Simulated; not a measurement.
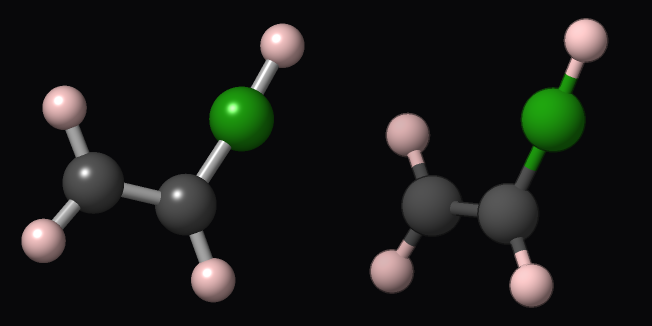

The same structure drawn twice, from different directions. Colours: boron green, carbon dark grey, hydrogen pink.

The species has charge +1 and is a spin singlet. Computed geometry: PBE0-D4/def2-TZVP optimisation. No frequency run is at hand to confirm it as a minimum.

Count the atoms of each element.

C2H4B(+), 7 atoms: 2 carbon, 4 hydrogen and 1 boron.

Give the symmetry (Schoenflies symbol).

Cs.

How many bonds of each kind are drawn?

3 C–H, 1 C–B, 1 C–C, 1 B–H. Sticks follow a distance rule.

How many sets of symmetry-equivalent atoms are there?

7: 1 B, 1 C, 1 C, 1 H, 1 H, 1 H, 1 H.

Run time: the PBE0-D4/def2-TZVP run behind this (7 atoms in its input) took 22 s (wall time) on 2 threads of Arm Neoverse V1. The host was shared with other jobs. The program was a development build.
